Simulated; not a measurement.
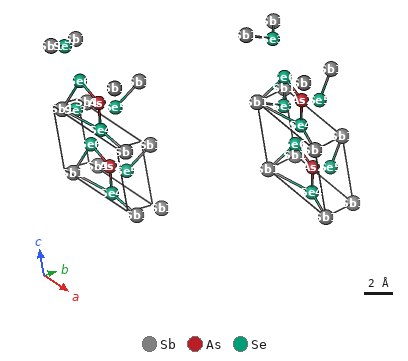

Two geometries of a crystal of SbAsSe₄ (built on the InPS4-82 type type), drawn at one scale. One is the start of a relaxation, the other its converged end. Style: ball-and-stick. Shown: the cell of the calculation, repeated 1 × 1 × 2 with one cell outlined, slightly off an axis.

Theory: DFT, PBEsol, plane waves, PAW. Settings: plane-wave cutoff 420 eV; k-point mesh 4 × 4 × 4; occupations fermi dirac; smearing width 0.05 eV; no spin polarisation; cell and atoms relaxed; force threshold 0.01 eV/Å; at most 120 steps.

> Which of the two is the end point?

The left one is the relaxed one. Case: shaken. After 20 accepted moves (23 points after the start) the energy has fallen by 46.8 meV per atom. The largest force component goes from 0.29 to 0.0036 eV/Å. Pressure: 0.91 GPa at the start and 0.00 GPa at the end. The line search rejected the trial step at point 9 of the run. The SCF was repeated twice at an unchanged geometry on a basis and grid sized afresh for the cell, which shifted the energy by 0.4 meV per atom at most. The atom that moves furthest relative to the cell is Sb1 (0.81 Å along [1 1 0]). Largest moves by element: Sb 0.81 Å, Se 0.56 Å, As 0.22 Å. The volume changes by +0.7 %, with a 5.878 → 6.028 Å (+2.6 %), b 5.943 → 6.027 Å (+1.4 %), c 5.935 → 6.016 Å (+1.4 %), α 113.8° → 124.4°, β 113.6° → 106.2°, γ 100.8° → 99.1°. Some distances before and after: Se3–Se5 2.990 → 3.678 Å, Se4–Se6 3.050 → 3.677 Å, Sb1–Se4 3.623 → 3.407 Å, Sb1–Se3 3.620 → 3.405 Å. Among the angles between lasting bonds that change: Se3–Sb1–Se4 152.0° → 105.6°, Se5–Sb1–Se6 151.2° → 169.0°, Sb1–Se3–As2 92.2° → 108.3°. The space group (tolerance 0.01 Å) goes from P1 (No. 1) to C2 (No. 5). Cost: 4.9 min on 2 threads of Arm Neoverse V2 (shared host), peak memory 0.62 GiB.
